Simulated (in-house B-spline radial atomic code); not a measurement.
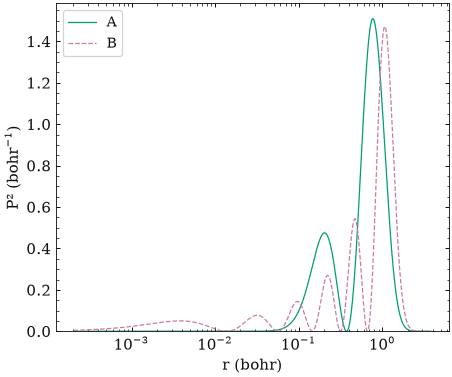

System: the Es¹⁶⁺ ion, configuration [Xe] 4f14 5d10 5f3 6s2 (high spin). Level of theory: scalar-relativistic (spin-free one-electron X2C) wB97X, spin-polarised, spherical density, exact exchange averaged over the configuration, Fermi nucleus, basis-set limit. Computed with an in-house B-spline radial code. Radial functions and radii carry no picture-change correction.

The plot shows the radial probability densities P² of 6s up and 5f up.

> Which curve belongs to which orbital?

A is 5f up; B is 6s up. 5f up: outer maximum at 0.770 bohr, ⟨r⟩ = 0.849 bohr, 1 node, eigenvalue −297.3 eV; 6s up: outer maximum at 1.07 bohr, ⟨r⟩ = 1.08 bohr, 5 nodes, eigenvalue −329.2 eV.

Timing: the calculation behind this needed 3.5 s on one thread (processor not recorded).
